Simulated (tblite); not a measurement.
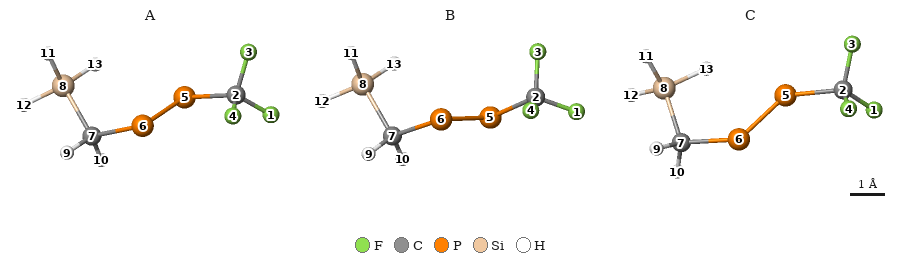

3 geometries from one relaxation of C2H5F3P2Si, in shuffled order. Style: ball-and-stick. Shown at a tilt.

The calculation used GFN2-xTB geometry optimisation, gas phase in tblite. 

Q: Order the frames from highest to lowest energy.

A: C, A, B. They are steps 0, 46, 98, at +43.5 kcal/mol, +1.07 kcal/mol relative to the last. The atom that moves furthest after the best rigid fit is P5 (0.87 Å). By element the largest moves are P 0.87 Å, H 0.84 Å, F 0.53 Å, C 0.38 Å, Si 0.13 Å. Among the contacts that change: P5–P6 1.965 → 2.032 Å, C7–Si8 1.869 → 1.922 Å, C2–F4 1.395 → 1.343 Å, C2–P5 1.832 → 1.883 Å. Bond angles that change, for instance: C2–P5–P6 128.1° → 94.7°, P5–P6–C7 125.7° → 100.2°, C7–Si8–H12 112.4° → 106.8°. Groups turn about P6–C7 by about 70°, C2–P5 by about 50°, C7–Si8 by about 35°. After 98 geometry steps the energy has fallen by 43.5 kcal/mol. The run took 0.91 s on 1 thread of Intel(R) Xeon(R) Platinum 8488C, with other jobs on the host.
